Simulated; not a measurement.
**3-layer puckered SnSe (AB) in a perpendicular field**

Wanted: the out-of-plane response of the 3-layer puckered SnSe (AB). A positive field points along +c.

Calculated with an electronic-structure code; plane-wave DFT, PBE-D3(BJ), built-in PAW.

### 1. The structure

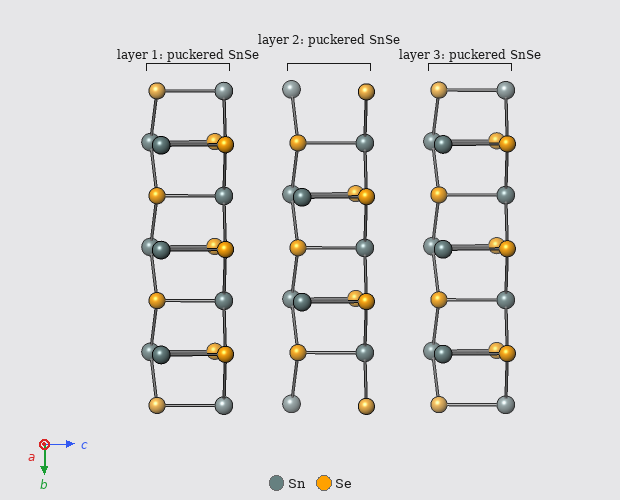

The cell as given, from the side, with the c axis across the page (tin teal, selenium orange). 1×2×1 cells are drawn. Some periodic images of atoms are drawn too.

The cell holds 12 atoms: 6 Sn and 6 Se. Its edges and angles: a = 4.400 Å, b = 4.290 Å, c = 59.781 Å, α = 90.0°, β = 90.0°, γ = 90.0°. Regions: layer 1: puckered SnSe, 4 atoms (2 Sn and 2 Se); layer 2: puckered SnSe, 4 atoms (2 Sn and 2 Se); layer 3: puckered SnSe, 4 atoms (2 Sn and 2 Se). Vacuum lies along c.

### 2. Relaxation

The starting cell is a guess, so the in-plane lattice and the atoms are relaxed first, with the slab cut off from its images along the normal.

File input.yaml:

```yaml
crystal:
  lattice:
    - [4.4, 0.0, 0.0]
    - [0.0, 4.29, 0.0]
    - [0.0, 0.0, 59.7808000023]
  atoms:
    - { symbol: Sn, position: [0.06, 0.0, 0.3797205792] }
    - { symbol: Se, position: [0.44, 0.5, 0.3813933571] }
    - { symbol: Se, position: [0.94, 0.0, 0.4247785242] }
    - { symbol: Sn, position: [0.56, 0.5, 0.4264513021] }
    - { symbol: Sn, position: [0.06, 0.5, 0.4766346385] }
    - { symbol: Se, position: [0.44, 0.0, 0.4783074164] }
    - { symbol: Se, position: [0.94, 0.5, 0.5216925836] }
    - { symbol: Sn, position: [0.56, 0.0, 0.5233653615] }
    - { symbol: Sn, position: [0.06, 0.0, 0.5735486979] }
    - { symbol: Se, position: [0.44, 0.5, 0.5752214758] }
    - { symbol: Se, position: [0.94, 0.0, 0.6186066429] }
    - { symbol: Sn, position: [0.56, 0.5, 0.6202794208] }
  periodic: [true, true, false]
kpoints:
  mp_grid: { grid: [8, 8, 1] }
hamiltonian:
  xc: pbe
  dispersion: d3bj
scf:
  occupations: { method: fermi_dirac, width: 0.05 }
  convergence: { dr2_threshold: 1.0e-09 }
relax:
  f_tol: 0.004
  max_steps: 90
  cell: {}
output:
  write_potential: true
  write_density: true
  volumetric_format: npy
```

On the command line:

```sh
dft run input.yaml --threads 4 --pin off --max-ram 12288MiB --backend cpu --events-out ev --progress --plain --runs-dir out
```

Numbers of over 12 decimals in the logs are rounded to 6 here.

Output:

```text
Warning: relax.cell: scf.convergence.dr2_threshold = 1e-9 eV is looser than the 2.01876302768e-10 eV advised for a relaxation that steers and ends on the stress (1e-10 eV for each atom of the cell: 12, times the square of relax.cell.stress_2d_tol = 0.05 N/m over 24.4 Å (the atoms' height at the walk's start and 5 Å past either face), 2.051e-2 GPa, over a crystal's default 0.05). What an SCF threshold leaves in a stress goes as its square root, and in the free energy as the threshold itself, and one threshold admits the most on a small cell: [figures from the program's tests cut] Set scf.convergence.dr2_threshold to 2.01876302768e-10 eV or tighter. [rest of the remark cut]
Engine: dft, aarch64-unknown-linux-gnu
Pseudopotentials: kind: paw
Pseudopotential: Sn, paw, valence charge 14, recommended cutoff 420 eV (normal), Sn.paw
Pseudopotential: Se, paw, valence charge 16, recommended cutoff 420 eV (normal), Se.paw
Functional definition: PBE
  parameter kappa = 0.804
  parameter beta = 0.066725
  exchange = pbe_x(kappa = kappa, mu = beta*pi^2/3)
  correlation = pbe_c(beta = beta)
Crystal: 12 atoms, lattice volume = 1128.422 Å³
Basis set: ecut = 420 eV, 22103 PW (Γ), exchange–correlation on 60×60×800 points (8 copies of the dense FFT grid, shifted against one another)
Bands: 108, of which v1, the nominal top of the filled ones, is band 90 counted from 1 (89 counted from 0)
Symmetry: 4 space group operations
Space group: Pmn21 (ITA 31), of the structure as read, at distance tolerance 1.0e-4 Å
k-points: 25 of 64 (time reversal used)
Non-local potential: Sn, projectors of the file, l = 0: 2, l = 1: 2, l = 2: 2, l = 3: 2
Non-local potential: Se, projectors of the file, l = 0: 2, l = 1: 2, l = 2: 3, l = 3: 1
PAW form: soft (Blöchl's): semilocal exchange-correlation on the pseudo side does not see the compensation charge
PAW one-centre angular grid: Sn, 590 points (default); XC on 64 Gauss nodes
PAW one-centre angular grid: Se, 590 points (default); XC on 64 Gauss nodes
Initial density: superposition of atomic densities (neutral atoms: chi_scale 0, normalization atom), corrected by the library's trained network
Initial wavefunctions: pseudopotential atomic-orbital guess
Functional: x = pbe(κ = 0.804, μ = 0.219515), c = pbe(β = 0.066725)
SCF iter   1: F=—  HF=-68968.049762 eV  |F-HF|=—  |Δ(HF+E_count)|=         —  Δρ=9.00e-4  dr2=6.15e-2  ethr=1.77e-3  ⟨swp⟩=11.3  Hψ=14086  notcnv=0  defer=51
preconditioner: auto → Resta (q_TF=auto, 2.009 Å⁻¹)  ε∞=1.5  [insulator: Δε(μ)=1.103 eV  Ē_g=16.625 eV  σ=0.050 eV  W_gap=1.00  n_scr=146 (ndim 8)  ℏωp=12.1 eV  f_vac=0.694  D(μ)=0.00/eV (n_scr^D=0)  ε∞_Penn≈1.5  vacuum switching on, ρ_ref=2.0e-2 e/Å³]
SCF iter   2: F=—  HF=-68968.066729 eV  |F-HF|=—  |Δ(HF+E_count)|=   1.70e-2  Δρ=1.14e-3  dr2=3.11e-1  ethr=3.42e-5  ⟨swp⟩=4.0  Hψ=5405  notcnv=0  defer=242
SCF iter   3: F=—  HF=-68968.037715 eV  |F-HF|=—  |Δ(HF+E_count)|=   2.90e-2  Δρ=3.76e-4  dr2=5.00e-3  ethr=3.42e-5  ⟨swp⟩=2.7  Hψ=3158  notcnv=0  defer=242
SCF iter   4: F=—  HF=-68968.038032 eV  |F-HF|=—  |Δ(HF+E_count)|=   3.16e-4  Δρ=1.57e-4  dr2=3.01e-4  ethr=2.78e-6  ⟨swp⟩=2.2  Hψ=4399  notcnv=0  defer=233
SCF iter   5: F=—  HF=-68968.038181 eV  |F-HF|=—  |Δ(HF+E_count)|=   1.49e-4  Δρ=5.17e-5  dr2=3.72e-5  ethr=1.67e-7  ⟨swp⟩=3.0  Hψ=4519  notcnv=0  defer=233
SCF iter   6: F=—  HF=-68968.038139 eV  |F-HF|=—  |Δ(HF+E_count)|=   4.18e-5  Δρ=1.98e-5  dr2=1.38e-5  ethr=2.07e-8  ⟨swp⟩=3.0  Hψ=4478  notcnv=0  defer=233
SCF iter   7: F=—  HF=-68968.037970 eV  |F-HF|=—  |Δ(HF+E_count)|=   1.69e-4  Δρ=9.05e-6  dr2=1.27e-6  ethr=7.68e-9  ⟨swp⟩=2.9  Hψ=3734  notcnv=0  defer=233
SCF iter   8: F=—  HF=-68968.037971 eV  |F-HF|=—  |Δ(HF+E_count)|=   6.59e-7  Δρ=3.36e-6  dr2=1.08e-7  ethr=7.06e-10  ⟨swp⟩=3.0  Hψ=4407  notcnv=0  defer=233
SCF iter   9: F=—  HF=-68968.037971 eV  |F-HF|=—  |Δ(HF+E_count)|=   1.17e-7  Δρ=9.63e-7  dr2=1.17e-8  ethr=6.00e-11  ⟨swp⟩=3.0  Hψ=4514  notcnv=0  defer=233
SCF iter  10: F=—  HF=-68968.037971 eV  |F-HF|=—  |Δ(HF+E_count)|=   2.02e-8  Δρ=2.80e-7  dr2=1.16e-9  ethr=6.51e-12  ⟨swp⟩=3.0  Hψ=4776  notcnv=0  defer=233
SCF iter  11: F=-68968.037971 eV  HF=-68968.037971 eV  |F-HF|=6.75e-9  |Δ(HF+E_count)|=  7.13e-10  Δρ=1.07e-7  dr2=3.43e-10  ethr=1.00e-12  ⟨swp⟩=10.7  Hψ=16926  notcnv=0
SCF 1 converged in 11 iterations: F = -68968.037971 eV  dr2 = 3.43e-10
  greatest PAW one-centre occupation: 1.000 electrons in one spin orbital (limit 2), on the Se atom at site 6 (counted from 0), in its partial waves of l = 2
relax step   1: F+E_penalty+E_count = -68968.03797077 eV  Δ(F+E_penalty+E_count) = +0.000e0 eV  max|allowed force component| = 7.067e-1 eV/Å  Δτ_max = 0.0000 Å  P = +4.431 N/m  Ω = 1128.422 Å³  fix = [c, alpha, beta]  reactions: c +0.000 N/m  (11 SCF iters, accepted)
Crystal: 12 atoms, lattice volume = 1124.591 Å³
Basis set: ecut = 420 eV, 21987 PW (Γ), exchange–correlation on 60×60×800 points (8 copies of the dense FFT grid, shifted against one another)
Initial density: handed on by an earlier stage of this run
Initial wavefunctions: those handed on with the density
iter 1 solved again at ethr=1.68e-4 eV; its pass at ethr=3.10e-3 eV (dr2=3.03e-1 eV) is discarded
SCF iter   1: F=—  HF=-68968.513107 eV  |F-HF|=—  |Δ(HF+E_count)|=         —  Δρ=4.09e-3  dr2=3.04e-1  ethr=1.68e-4  ⟨swp⟩=5.0  Hψ=14369  notcnv=0
preconditioner: auto → Resta (q_TF=auto, 2.010 Å⁻¹)  ε∞=1.5  [insulator: Δε(μ)=0.863 eV  Ē_g=16.425 eV  σ=0.050 eV  W_gap=1.00  n_scr=142 (ndim 8)  ℏωp=12.1 eV  f_vac=0.693  D(μ)=0.00/eV (n_scr^D=0)  ε∞_Penn≈1.5  vacuum switching on, ρ_ref=2.0e-2 e/Å³]
SCF iter   2: F=—  HF=-68968.447063 eV  |F-HF|=—  |Δ(HF+E_count)|=   6.60e-2  Δρ=2.16e-3  dr2=5.69e-2  ethr=1.68e-4  ⟨swp⟩=5.0  Hψ=5675  notcnv=0  defer=29
SCF iter   3: F=—  HF=-68968.449535 eV  |F-HF|=—  |Δ(HF+E_count)|=   2.47e-3  Δρ=1.10e-3  dr2=9.95e-2  ethr=3.16e-5  ⟨swp⟩=4.6  Hψ=5415  notcnv=0  defer=55
SCF iter   4: F=—  HF=-68968.452949 eV  |F-HF|=—  |Δ(HF+E_count)|=   3.41e-3  Δρ=8.19e-4  dr2=1.32e-1  ethr=3.16e-5  ⟨swp⟩=3.0  Hψ=3824  notcnv=0  defer=214
SCF iter   5: F=—  HF=-68968.443266 eV  |F-HF|=—  |Δ(HF+E_count)|=   9.68e-3  Δρ=3.52e-4  dr2=1.81e-2  ethr=3.16e-5  ⟨swp⟩=2.3  Hψ=3219  notcnv=0  defer=214
SCF iter   6: F=—  HF=-68968.441849 eV  |F-HF|=—  |Δ(HF+E_count)|=   1.42e-3  Δρ=1.00e-4  dr2=1.02e-3  ethr=1.00e-5  ⟨swp⟩=2.3  Hψ=3176  notcnv=0  defer=214
SCF iter   7: F=—  HF=-68968.441777 eV  |F-HF|=—  |Δ(HF+E_count)|=   7.22e-5  Δρ=3.75e-5  dr2=4.05e-5  ethr=5.68e-7  ⟨swp⟩=2.8  Hψ=3504  notcnv=0  defer=214
[...]
relax step   7: F+E_penalty+E_count = -68968.52605688 eV  Δ(F+E_penalty+E_count) = -1.515e-3 eV  max|allowed force component| = 5.562e-3 eV/Å  Δτ_max = 0.0250 Å  P = +0.026 N/m  Ω = 1090.970 Å³  energy of the carried Pulay correction = +1.939e-3 eV  fix = [c, alpha, beta]  reactions: c +0.000 N/m  (9 SCF iters, accepted)
[...]
relax step   8: F+E_penalty+E_count = -68968.52609124 eV  Δ(F+E_penalty+E_count) = -3.436e-5 eV  max|allowed force component| = 1.060e-2 eV/Å  Δτ_max = 0.0123 Å  P = +0.030 N/m  Ω = 1090.500 Å³  energy of the carried Pulay correction = +1.964e-3 eV  fix = [c, alpha, beta]  reactions: c +0.000 N/m  (8 SCF iters, accepted)
[...]
relax step   9: F+E_penalty+E_count = -68968.52620555 eV  Δ(F+E_penalty+E_count) = -1.143e-4 eV  max|allowed force component| = 2.424e-3 eV/Å  Δτ_max = 0.0051 Å  P = +0.005 N/m  Ω = 1090.601 Å³  energy of the carried Pulay correction = +1.959e-3 eV  fix = [c, alpha, beta]  reactions: c +0.000 N/m  (8 SCF iters, accepted)
Initial wavefunctions: pseudopotential atomic-orbital guess (no wavefunctions were taken with the density)
iter 1 solved again at ethr=7.67e-7 eV; its pass at ethr=3.10e-3 eV (dr2=1.38e-3 eV) is discarded
SCF iter   1: F=—  HF=-68968.524751 eV  |F-HF|=—  |Δ(HF+E_count)|=         —  Δρ=1.65e-5  dr2=4.60e-7  ethr=7.67e-7  ⟨swp⟩=5.7  Hψ=23349  notcnv=0
eigensolver tolerance schedule: the retry pair's looser diagonalisation over-reported the residual by 2998.21 of it (diagonalisation noise at 2.87 of the residual, at the tolerance the schedule requests for it); recorded, not acted on — ethr = c·dr2/N_el stays at c = 1.0e-1
preconditioner: auto → Resta (q_TF=auto, 2.021 Å⁻¹)  ε∞=1.5  [insulator: Δε(μ)=0.795 eV  Ē_g=16.630 eV  σ=0.050 eV  W_gap=1.00  n_scr=146 (ndim 8)  ℏωp=12.3 eV  f_vac=0.695  D(μ)=0.00/eV (n_scr^D=0)  ε∞_Penn≈1.5  vacuum switching on, ρ_ref=2.0e-2 e/Å³]
SCF iter   2: F=—  HF=-68968.524513 eV  |F-HF|=—  |Δ(HF+E_count)|=   2.38e-4  Δρ=8.39e-6  dr2=1.50e-7  ethr=2.56e-10  ⟨swp⟩=4.9  Hψ=8728  notcnv=0
SCF iter   3: F=—  HF=-68968.524514 eV  |F-HF|=—  |Δ(HF+E_count)|=   3.65e-7  Δρ=2.59e-6  dr2=5.07e-8  ethr=8.33e-11  ⟨swp⟩=2.8  Hψ=4518  notcnv=0
SCF iter   4: F=—  HF=-68968.524514 eV  |F-HF|=—  |Δ(HF+E_count)|=   2.30e-8  Δρ=8.61e-7  dr2=4.00e-8  ethr=2.82e-11  ⟨swp⟩=3.5  Hψ=5776  notcnv=0
SCF iter   5: F=—  HF=-68968.524514 eV  |F-HF|=—  |Δ(HF+E_count)|=   1.95e-9  Δρ=5.67e-7  dr2=4.98e-8  ethr=2.22e-11  ⟨swp⟩=2.6  Hψ=3422  notcnv=0
SCF iter   6: F=—  HF=-68968.524514 eV  |F-HF|=—  |Δ(HF+E_count)|=   1.11e-9  Δρ=2.83e-7  dr2=7.09e-9  ethr=2.22e-11  ⟨swp⟩=2.0  Hψ=3118  notcnv=0
SCF iter   7: F=-68968.524514 eV  HF=-68968.524514 eV  |F-HF|=3.86e-9  |Δ(HF+E_count)|=   1.91e-9  Δρ=1.08e-7  dr2=5.16e-10  ethr=1.00e-12  ⟨swp⟩=14.8  Hψ=20899  notcnv=0
SCF 10 converged in 7 iterations: F = -68968.524514 eV  dr2 = 5.16e-10
  greatest PAW one-centre occupation: 1.000 electrons in one spin orbital (limit 2), on the Se atom at site 2 (counted from 0), in its partial waves of l = 2
relax step  10: F+E_penalty+E_count = -68968.52451386 eV  Δ(F+E_penalty+E_count) = +1.692e-3 eV  max|allowed force component| = 2.333e-3 eV/Å  Δτ_max = 0.0000 Å  P = -0.003 N/m  Ω = 1090.601 Å³  fix = [c, alpha, beta]  reactions: c +0.000 N/m  stress off target by 6.02e-3 N/m on what of the cell is left free  SCF on the basis re-selected at this cell (its energy is not comparable with the rows above)  (7 SCF iters)
basis re-selected at this cell: Δ(F+E_penalty+E_count) = +1.692e-3 eV, ΔP = -0.007 N/m vs the last step (what re-selecting the basis moved, of the pressure what is left beyond the Pulay correction that the steps carried, after the strain that the cell walked since its last selection, with what the two solves' SCF thresholds leave and, on support functions, any second-order correction that the steps lacked; it is no m [...]
WARN: The output density's exchange-correlation potential varies sharply where the density is thin. Do not read a vacuum level from v_tot or v_xc, or from such a field of the output density. On a cell that repeats whose density bears no net charge and no dipole along the vacuum's axis use v_es (v_loc + v_h of the components); under efield.dipole_correction with no amplitude use v_es + v_field, which holds any externa [...]
SCF converged after 7 iterations
Free energy (F): -68968.524514 eV
Harris-Foulkes:  -68968.524514 eV  (|F-HF|=3.86e-9)
Internal energy: -68968.524477 eV  (E = F + TS)
E sigma→0 (E₀):  -68968.524495 eV
Entropy (-TS):   -0.000037 eV (-0.003 meV/atom)
Fermi energy:    -3.946011 eV
--- Per-component energies (eV) ---
  E_band       = -5210.707781
  E_kinetic    = 1823.671704
  E_local      = -1510774.365902  (includes V_loc(G=0)·N_el)
  E_nonlocal   = -3771.148100
  E_hartree    = 754734.645993
  E_xc         = -2925.124516
  E_vxc        = -1168.904569  (∫ρ·V_xc dr)
  E_paw        = -36268.108727  (= ΣΔE_a)
  E_vpaw       = -789.267776  (= ΣTr[D̂ρ^β])
  E_aug_tail   = -0.003438  (compensation charges beyond the density's cutoff)
  E_ewald      = 728215.767993
  E_disp       = -3.859484  (pairwise vdW)
  E_smearing   = -0.000037  (= −TS)
  E_closure    = 0.000000  (closes the sum)
  Σ components = -68968.524514   (vs F -68968.524514, Δ=0.00e0)
--- Forces (eV/Å), atoms counted from 1 ---
  atom   1  Sn    -0.00045846    -0.00000000    -0.00192091
  atom   2  Se     0.00083823     0.00000000     0.00196552
  atom   3  Se    -0.00039245     0.00000000     0.00083679
  atom   4  Sn    -0.00025268    -0.00000000    -0.00233338
  atom   5  Sn    -0.00001354    -0.00000000     0.00097955
  atom   6  Se     0.00027887     0.00000000     0.00099379
  atom   7  Se     0.00027887     0.00000000    -0.00099379
  atom   8  Sn    -0.00001354    -0.00000000    -0.00097955
  atom   9  Sn    -0.00025268    -0.00000000     0.00233338
  atom  10  Se    -0.00039245     0.00000000    -0.00083679
  atom  11  Se     0.00083823     0.00000000    -0.00196552
  atom  12  Sn    -0.00045846    -0.00000000     0.00192091
  max |Σ_I F_I| component: 6.55e-8 eV/Å
--- 2D stress c σ (N/m, compression-positive) ---
        0.000610      -0.000000      -0.000000
       -0.000000      -0.006024       0.000000
       -0.000000       0.000000       0.000000
  P = ½ c Tr σ = -0.0027 N/m
--- Band table (eV; the first three rows and the last of 25) ---
  k-point 0: bands = [... 86 lower, -6.0421, -4.9238, -4.8315, -4.8253, -3.5161, -2.3900, -1.3264, -1.2876, ... 14 higher]
  k-point 1: bands = [... 86 lower, -5.7541, -4.9412, -4.8969, -4.8641, -3.4669, -2.3469, -1.4248, -1.3302, ... 14 higher]
  k-point 2: bands = [... 86 lower, -5.1912, -5.1548, -4.9636, -4.9180, -3.1817, -2.5465, -2.3321, -2.1833, ... 14 higher]
  k-point 24: bands = [... 86 lower, -6.0435, -6.0435, -5.9834, -5.9834, -1.6393, -1.6393, -1.5468, -1.5468, ... 14 higher]
  the weakly bound empty levels are not read free of the cell's end (no_gap_told)
--- Relaxed structure (9 steps of the walk, 8 accepted, 1 SCFs on fresh bases) ---
  F+E_penalty+E_count = -68968.52451386 eV   max|allowed force component| = 2.333e-3 eV/Å   (the final SCF, on the basis selected at the relaxed cell)
  cell:  # Å, volume = 1090.6006 Å³
    - [4.311185, 3.3234611578207544e-18, 0]
    - [3.2403746288752353e-18, 4.231627, 0]
    - [0, 0, 59.7808000023]
  atoms:
    - { symbol: Sn, position: [0.020633, 0, 0.379442] }
    - { symbol: Se, position: [0.474250, 0.500000, 0.382488] }
    - { symbol: Se, position: [0.975331, 0, 0.424818] }
    - { symbol: Sn, position: [0.525835, 0.500000, 0.428119] }
    - { symbol: Sn, position: [0.029599, 0.500000, 0.475209] }
    - { symbol: Se, position: [0.474352, 0, 0.479164] }
    - { symbol: Se, position: [0.974352, 0.500000, 0.520836] }
    - { symbol: Sn, position: [0.529599, 0, 0.524791] }
    - { symbol: Sn, position: [0.025835, 0, 0.571881] }
    - { symbol: Se, position: [0.475331, 0.500000, 0.575182] }
    - { symbol: Se, position: [0.974250, 0, 0.617512] }
    - { symbol: Sn, position: [0.520633, 0.500000, 0.620558] }
```

Wall time 19 min (4 threads of Arm Neoverse V1, shared host); peak memory 3.8 GiB.

The steps of the relaxation:

| step | energy less that of the first step (eV) | largest force component (eV/Å) | volume (Å³) |
| --- | --- | --- | --- |
| 1 | 0.0000 | 0.7067 | 1128.42 |
| 2 | -0.4035 | 0.3358 | 1124.59 |
| 3 | -0.4762 | 0.0482 | 1113.34 |
| 4 | -0.4801 | 0.0185 | 1107.02 |
| 5 | -0.4866 | 0.0208 | 1094.25 |
| 6 | -0.4867 | 0.0419 | 1087.34 |
| 7 | -0.4881 | 0.0056 | 1090.97 |
| 8 | -0.4881 | 0.0106 | 1090.50 |
| 9 | -0.4882 | 0.0024 | 1090.60 |
| 10* | -0.4865 | 0.0023 | 1090.60 |

Relaxation steps marked * repeat the geometry before them on a plane-wave basis chosen anew for their cell, so energy and pressure can jump there. Relaxation step 6 was tried and not accepted.

The run keeps the 4 symmetry operations that it works with, so distortions that break them were not tested.

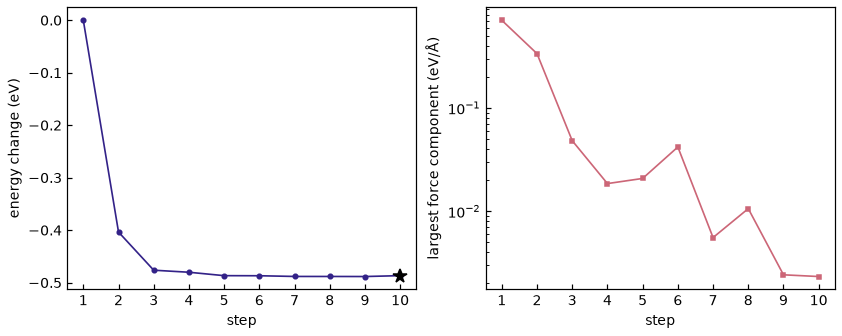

Energy and largest force along the relaxation. Stars mark steps on a basis chosen anew.

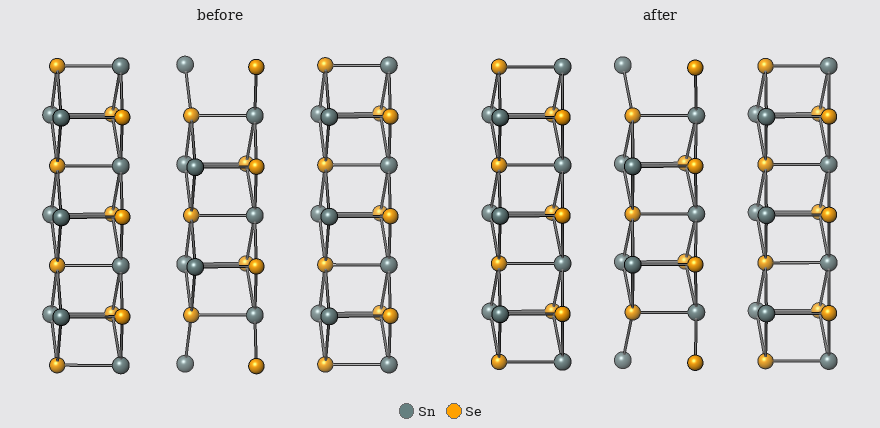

The structure before and after the relaxation, drawn at the same scale.

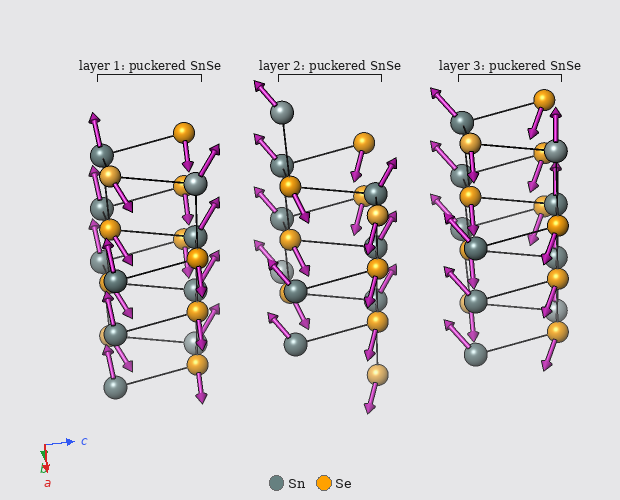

Displacements in the relaxation, exaggerated, measured against the changing cell; the longest in the cell stands for 0.18 Å. 1×2×1 cells are drawn. Some periodic images of atoms are drawn too.

| cell as run | before | after | change |
| --- | --- | --- | --- |
| a (Å) | 4.400 | 4.311 | -2.0 % |
| b (Å) | 4.290 | 4.232 | -1.4 % |

The atoms that moved most (Å, along periodic axes as changes of fractional coordinates times the final cell, across vacuum about the mean position):

| atom | dx | dy | dz | length |
| --- | --- | --- | --- | --- |
| Sn9 | -0.147 | 0.000 | -0.100 | 0.178 |
| Sn4 | -0.147 | 0.000 | 0.100 | 0.178 |
| Sn12 | -0.170 | 0.000 | 0.017 | 0.171 |
| Sn1 | -0.170 | 0.000 | -0.017 | 0.171 |
| Se2 | 0.148 | 0.000 | 0.065 | 0.162 |
| Se11 | 0.148 | 0.000 | -0.065 | 0.162 |
| Se6 | 0.148 | 0.000 | 0.051 | 0.157 |
| Se7 | 0.148 | 0.000 | -0.051 | 0.157 |

The lattice constant a goes from 4.400 to 4.311 Å.

(Part 1 of 3 ends here.)

[Logs are printed without paths, hosts, clocks, repeated set-up lines and the standing remarks that a program may print on its own settings, such as how far it seeks lower states.]

[Hosts, paths, dates, database ids (printed as entryN), source tags and the programs' standing remarks are cut or masked in the printed files.]

[Maps of the electrostatic potential energy from the program leave out the sawtooth potential of an applied field or a dipole correction, so their vacuum need not be flat; planar profiles and work functions include it.]
